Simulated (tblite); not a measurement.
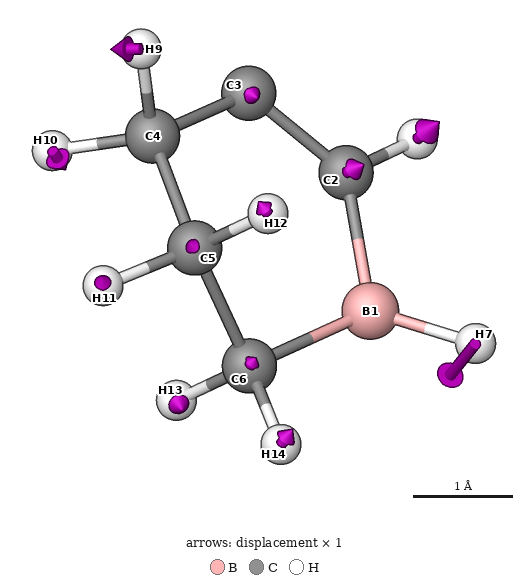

A relaxation of C$_{5}$H$_{8}$B (multiplicity 2). The starting structure is drawn; purple arrows show the displacements, at their true length. The two geometries are superimposed by the best rigid fit.

The picture is a ball-and-stick view, seen at a tilt.

Method: GFN2-xTB geometry optimisation, gas phase in tblite. 

### Atoms of which element are displaced furthest, and by how much?

Hydrogen: up to 1.04 Å, against 0.27 Å for carbon.

### What did the optimiser do to the structure, and how much energy did it gain?

Over 69 geometry steps the energy falls by 63.2 kJ/mol. An H atom moves most after the best rigid fit: 1.04 Å. By element the largest moves are H 1.04 Å, C 0.27 Å, B 0.06 Å. Among the contacts that change: C–C 1.489 → 1.542 Å, C–H 1.130 → 1.094 Å, C–C 1.498 → 1.530 Å, C–H 1.105 → 1.082 Å. Bond angles that change, for instance: C–C–C 119.5° → 130.2°, B–C–C 105.2° → 113.7°, B–C–C 124.2° → 116.3°. The run took 0.96 s on 1 thread of AMD EPYC, on a shared host.
